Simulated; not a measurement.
AcSi: several calculations on one system

## 1. Relaxation

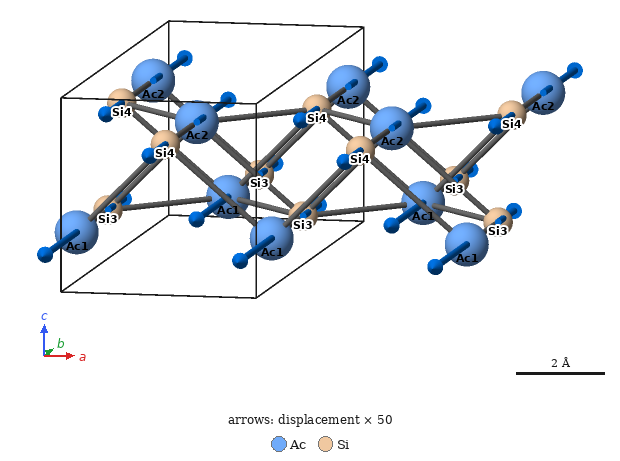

This is a relaxation of crystalline AcSi (built on the CrB type) (coarse preliminary run). The starting structure is drawn; blue arrows show the displacements (the part carried along by the change of the cell is left out), 50 times their true length.

The picture is a ball-and-stick view of the conventional cell (2 times the calculation's cell), repeated 2 × 1 × 1 with one cell outlined, seen slightly off an axis. Lengths and directions refer to the drawn axes.

The calculation used DFT PBE, scalar-relativistic, plane waves, PAW. (plane-wave cutoff 600 eV; k-point mesh 4 × 4 × 4; occupations gaussian; smearing width 0.05 eV; no spin polarisation; cell relaxed at fixed volume; force threshold 0.04 eV/Å; at most 40 steps)

Question: Which element moves most?

Answer: Actinium: up to 0.077 Å, against 0.042 Å for silicon.

Question: Describe the change and its energy.

Answer: After 3 accepted moves (4 points after the start) the energy has fallen by 40.9 meV per atom. The largest force component goes from 0.52 to 0.0099 eV/Å. Pressure: −4.01 GPa at the start and −3.77 GPa at the end. The SCF was repeated once at an unchanged geometry on a basis and grid sized afresh for the cell, which shifted the energy by less than 0.05 meV per atom at most. The largest moves relative to the cell, 0.077 Å, are those of Ac1 and Ac2. Ac1 goes along −b. By element the largest moves are Ac 0.077 Å, Si 0.042 Å. The drawn cell changes at constant volume: a 4.566 → 4.776 Å (+4.6 %), b 12.067 → 12.068 Å (0.0 %), c 4.500 → 4.302 Å (−4.4 %). Near-neighbour distances that change, for instance: Ac1–Si3 3.508 → 3.627 Å, Ac1–Si3 (another image) 3.404 → 3.390 Å. The space group stays Cmcm (No. 63).

## 2. Relaxation

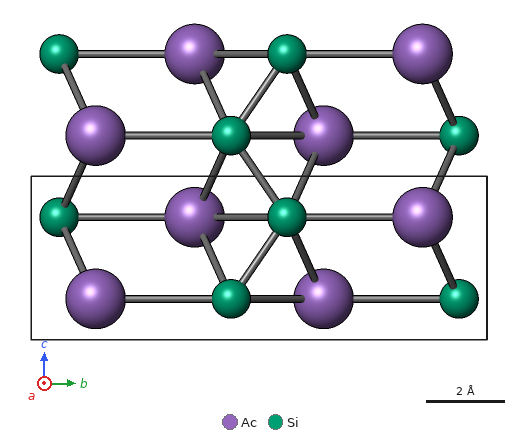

Starting structure of solid AcSi (built on the CrB type). Style: ball-and-stick. Shown: the conventional cell (2 times the calculation's cell), repeated 1 × 1 × 2 with one cell outlined, along the a axis. Lengths and directions refer to the drawn axes.

All numbers below come from an electronic-structure code, DFT PBE, scalar-relativistic, plane waves, PAW.

The input:
```yaml
crystal:
  lattice:
    - [2.3361713145, -5.8581534134, 0.0]
    - [2.3361713145, 5.8581534134, 0.0]
    - [0.0, 0.0, 4.1963971973]
  atoms:
    - { symbol: Ac, position: [0.8585717911, 0.1414282089, 0.25] }
    - { symbol: Ac, position: [0.1414282089, 0.8585717911, 0.75] }
    - { symbol: Si, position: [0.5613291069, 0.4386708931, 0.25] }
    - { symbol: Si, position: [0.4386708931, 0.5613291069, 0.75] }
basis:
  ecutwfc: 600
  ecutrho_ratio: 5
kpoints:
  mp_grid: { grid: [8, 8, 8] }
hamiltonian:
  xc: pbe
scf:
  occupations: { method: gaussian, width: 0.05 }
output:
  forces: true
  stress: true
  eigenvalues: true
relax:
  f_tol: 0.01
  max_steps: 40
  cell: { stress_tol: 0.1, fix: [volume] }
```

What does the optimiser find from here?

Answer. The energy falls by 5.6 meV per atom in 3 accepted moves (4 points after the start). Largest force component: 0.19 eV/Å at the start, 0.0036 eV/Å at the end. The pressure goes from −0.30 to −0.48 GPa. The SCF was repeated once at an unchanged geometry on a basis and grid sized afresh for the cell, which shifted the energy by less than 0.05 meV per atom at most. The largest moves relative to the cell, 0.035 Å, are those of Si3 and Si4. Si4 goes along +b. Ac stays in place. The drawn cell changes at constant volume: a 4.672 → 4.753 Å (+1.7 %), b 11.716 → 11.762 Å (+0.4 %), c 4.196 → 4.109 Å (−2.1 %). Some distances before and after: Ac1–Si3 3.332 → 3.392 Å, Ac1–Si3 (another image) 3.483 → 3.461 Å, Si3–Si4 2.543 → 2.551 Å, Ac1–Si4 3.277 → 3.270 Å. The space group stays Cmcm (No. 63).

Final geometry:

```
CELL_PARAMETERS angstrom
2.37654 -5.88094 0.00000
2.37654 5.88094 0.00000
0.00000 0.00000 4.10913
ATOMIC_POSITIONS crystal
Ac 0.85854 0.14146 0.25000
Ac 0.14146 0.85854 0.75000
Si 0.56429 0.43571 0.25000
Si 0.43571 0.56429 0.75000
```

After the run, drawn alike:

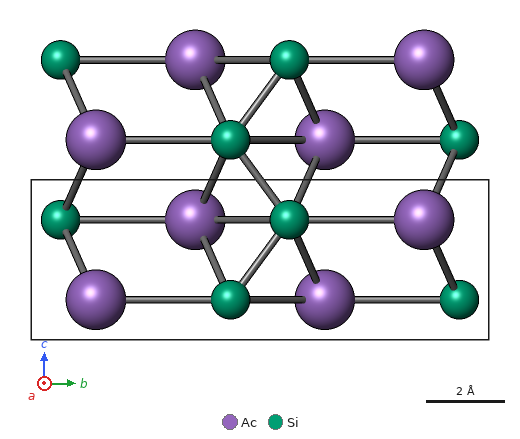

## 3. A change

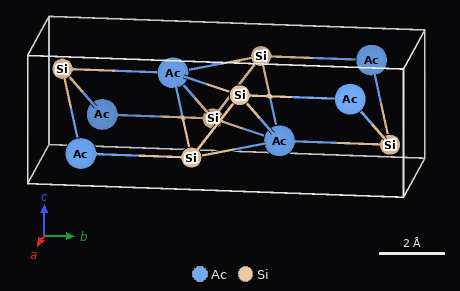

The starting point is solid AcSi (built on the CrB type). The picture is a ball-and-stick view of the conventional cell (2 times the calculation's cell), seen from a free direction. Lengths and directions refer to the drawn axes.

Theory: DFT PBE, scalar-relativistic, plane waves, PAW. (plane-wave cutoff 600 eV; k-point mesh 8 × 8 × 8; occupations gaussian; smearing width 0.05 eV; no spin polarisation)

Now this is done to it. The cell is strained by +2.0 % along b and none across it (volume +2.0 %), the atoms keeping their fractional coordinates. No relaxation follows.

Question: What does the calculation give for the changed structure?

Answer: Energy change: +3.5 meV per atom. Pressure: 0.0 GPa before, −1.1 GPa after. The principal stresses (compression positive) are −0.5 GPa along c, −0.7 GPa along a, −2.0 GPa along b. The largest forces, 0.091 eV/Å, act on 2 Si atoms of the calculation's cell. Some distances before and after: Ac–Si 3.448 → 3.517 Å, Ac–Si 3.383 → 3.418 Å, Si–Si 2.544 → 2.562 Å, Ac–Si 3.261 → 3.266 Å. The space group stays Cmcm (No. 63).

The changed structure in the same view:

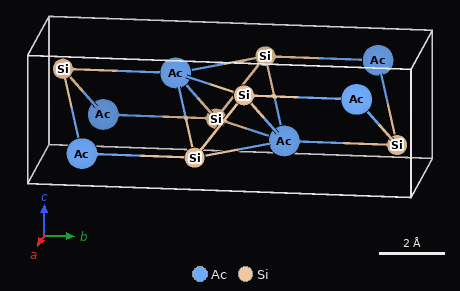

Wall times with 4 atoms in the input: PBE single point, 24 s; PBE fixed-volume relaxation (3 runs), 53 to 76 s each. They ran on 2 threads of Arm Neoverse V1. Launch command: `dft run input.yaml --threads 2 --pin off --max-ram 3072MiB --backend cpu --events-out ev --progress --plain --runs-dir out`. This isn't a like-for-like benchmark. The hosts were shared, so the times are rough. The program was a development build.
